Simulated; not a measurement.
# States layer by layer in Br/Cr(100)

The density of states of Br/Cr(100), projected onto the atoms of each layer (RPBE, 5 × 5 k-points in the plane). Symbols along the top name the layers, the dashed line is the Fermi level. The brightest or darkest 1 % of values share one colour.

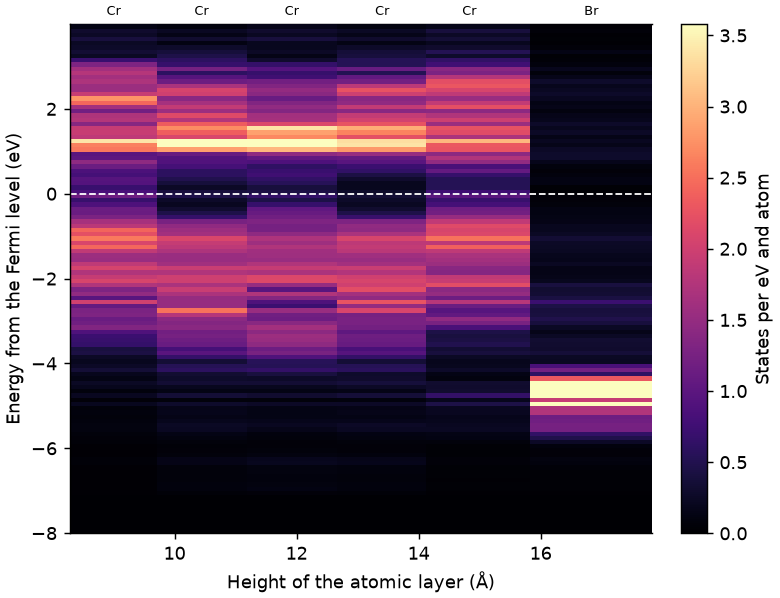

The filled Br states in this window gather around −4.7 eV: 73 % of them lie within 0.75 eV of it. Within 1 eV of the Fermi level the Cr layers at 9.0 and 14.8 Å have the most states, 1.21 per eV and atom, and the Br layer at 16.8 Å (one atom a cell, where full layers have four) the fewest, 0.13. There is one Br atom to 33.2 Å² of surface. Br sits on the upper face alone, in hollows; whether it would rather sit elsewhere isn't told here. The lower face is bare.

Values given without a source come from calculations.

Measured cost: 8.9 min on 4 threads of Arm Neoverse V1, shared host (relaxation of atoms and DOS, RPBE, spin-polarised, Cr20Br, 21 atoms, k-mesh 5×5×1, cutoff 420 eV).
